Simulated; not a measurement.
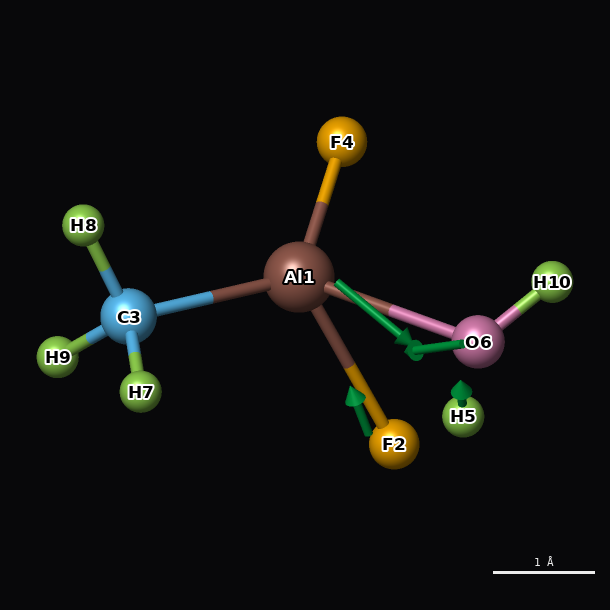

Arrows show the forces on the atoms, 0.3 Å of arrow for 1 eV/Å; forces under a tenth of the largest aren't drawn. Level of theory: PBE0-D4/def2-SVP.

Q: On which atom is the force largest, and how large is it?

A: On Al1: 3.38 eV/Å.

Q: Along which bond is the force strongest?

A: Al1–O6, now 2.180 Å: the forces pull its atoms together, so a first step downhill shortens it.

List the force components in the frame of the picture (x right, y up, z towards the viewer), in eV/Å.

```tsv
atom	Fx	Fy	Fz
Al1	2.60	−2.15	0.25
F2	−0.62	1.60	1.14
C3	−0.02	0.00	0.01
F4	0.01	0.01	−0.01
H5	−0.06	0.80	0.91
O6	−1.94	−0.27	−2.31
H7	−0.01	0.00	−0.01
H8	0.01	−0.01	0.00
H9	0.01	0.00	0.00
H10	0.02	0.01	0.00
```

The PBE0-D4/def2-SVP run behind this (10 atoms in its input) took 2 min of wall time on 4 threads (processor not recorded). The program was a development build.
